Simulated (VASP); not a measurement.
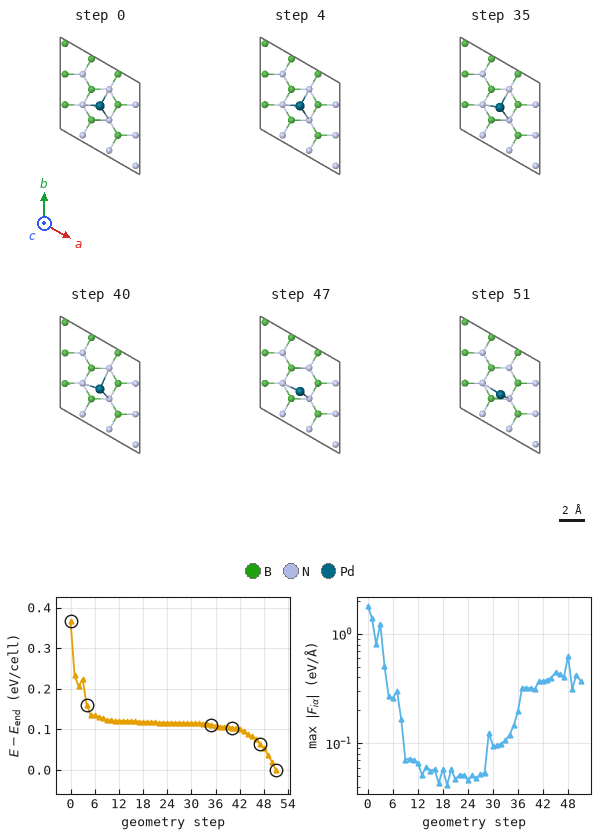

Frames of a relaxation of a slab of composition B9PdN9, marked on the history of the run. The picture is a ball-and-stick view of the cell of the calculation, outlined in the plane, without the vacuum (origin shifted), seen along the c axis.

The run lets the atoms move in a fixed cell.

The calculation used Kohn-Sham DFT of a periodic cell, PBE, VASP PAW PBE potentials, recommended in VASP.

The input:
```
SYSTEM = B9PdN9
ALGO = Fast
EDIFF = 1E-6
EDIFFG = -0.03
ENCUT = 520
GGA = PE
IBRION = 2
ISIF = 2
ISMEAR = 0
LASPH = .True.
LCHARG = .False.
LREAL = Auto
LWAVE = .False.
NELM = 100
NSW = 80
PREC = Accurate
SIGMA = 0.02
```

Command:
```bash
cat potpaw_PBE.64/B/POTCAR potpaw_PBE.64/N/POTCAR potpaw_PBE.64/Pd/POTCAR > POTCAR
mpirun -np 1 vasp_std > vasp.out
```

Question: Describe the path.

Answer: The run was cut off at its time limit before the relaxation converged, so the last structure is only a point on the way. Over 51 geometry steps the energy falls by 0.368 eV per cell of the calculation. Largest force component: 1.8 eV/Å at the start, 0.37 eV/Å at the end. The largest move relative to the layer's centre is that of the Pd atom, 0.88 Å at 67° to the normal (+c side). Largest moves by element: Pd 0.88 Å, B 0.13 Å, N 0.10 Å. The cell stays as it was. Near-neighbour distances that change, for instance: N–Pd 2.411 → 3.237 Å, N–Pd 2.336 → 2.846 Å, N–Pd 2.308 → 2.253 Å, B–N 1.449 → 1.476 Å. Bonds break, among them: N–Pd (2.41 → 3.24 Å). Among the angles between lasting bonds that change: B–N–Pd 74.2° → 94.1°, B–N–Pd 126.7° → 108.6°. From step 0 to 4: the Pd atom moves most (0.10 Å), energy −0.207 eV per cell of the calculation. From step 4 to 35: the Pd atom moves most (0.17 Å), energy −48.6 meV per cell of the calculation. From step 35 to 40: the Pd atom moves most (0.21 Å), energy −7.4 meV per cell of the calculation. From step 40 to 47: the Pd atom moves most (0.20 Å), energy −40.2 meV per cell of the calculation. From step 47 to 51: the Pd atom moves most (0.28 Å), energy −64.2 meV per cell of the calculation.

```tsv
step	E − E(0), meV/atom	largest force component, eV/Å
0	0.00	1.8102
1	-7.10	1.3877
2	-8.52	0.8043
3	-7.55	1.2303
4	-10.91	0.5117
5	-12.27	0.2701
6	-12.29	0.2578
7	-12.49	0.3006
8	-12.62	0.1674
9	-12.91	0.0711
10	-12.93	0.0725
12	-12.97	0.0667
14	-13.01	0.0611
16	-13.05	0.0579
19	-13.16	0.0418
21	-13.19	0.0468
23	-13.23	0.0509
25	-13.24	0.0509
27	-13.26	0.0522
29	-13.30	0.1245
32	-13.31	0.0995
34	-13.38	0.1201
36	-13.62	0.1979
38	-13.75	0.3225
40	-13.86	0.3127
42	-14.04	0.3712
45	-15.01	0.4447
47	-15.98	0.4032
49	-17.41	0.3138
51	-19.36	0.3709
```

Time and hardware: the PBE relaxation behind this (19 atoms in its input) was stopped at its time limit after 69 min of wall time on one MPI rank of AMD EPYC 9R45 (Zen 5). The host was shared, so the time is rough.
